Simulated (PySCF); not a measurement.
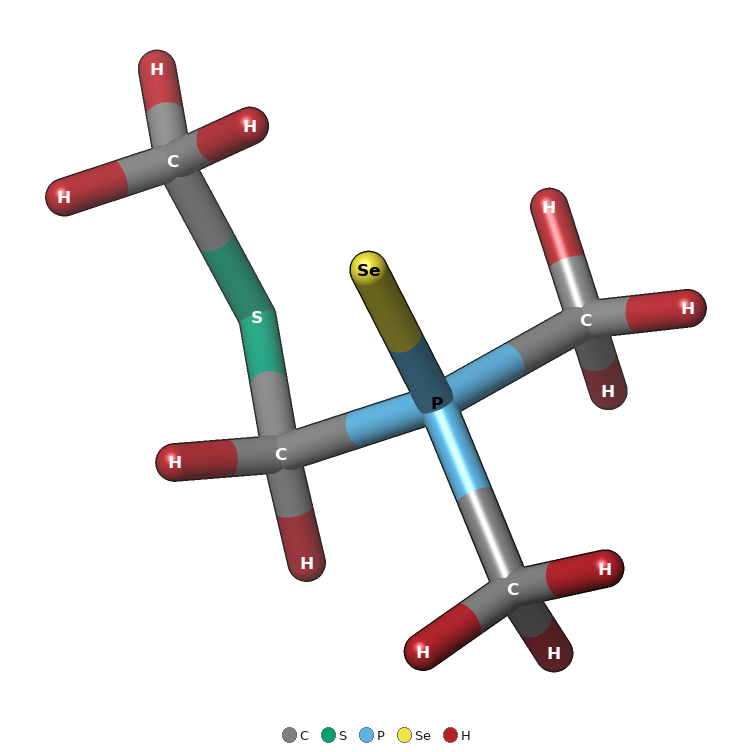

The computed structure is the end point of a GFN2-xTB optimisation. No frequency run is at hand to confirm it as a minimum. Method: PBE0/pcSseg-1, gas phase (PySCF 2.14.0).

Predict the main results.

The species is C4H11PSSe (`CSCP(C)(C)=[Se]`).
- dipole moment: 3.36 D
- HOMO energy (Kohn–Sham orbital): −5.91 eV
- LUMO energy (Kohn–Sham orbital): 0.47 eV
- HOMO–LUMO gap: 6.38 eV

The geometry is semi-empirical. Around P, Se such bond lengths and angles can be off by a tenth of an ångström or more and by several degrees, and values that hang on the shape move with them.

Cost: the PBE0/pcSseg-1 NMR shielding run behind this (18 atoms in its input) took 1.9 min on one thread (processor not recorded).
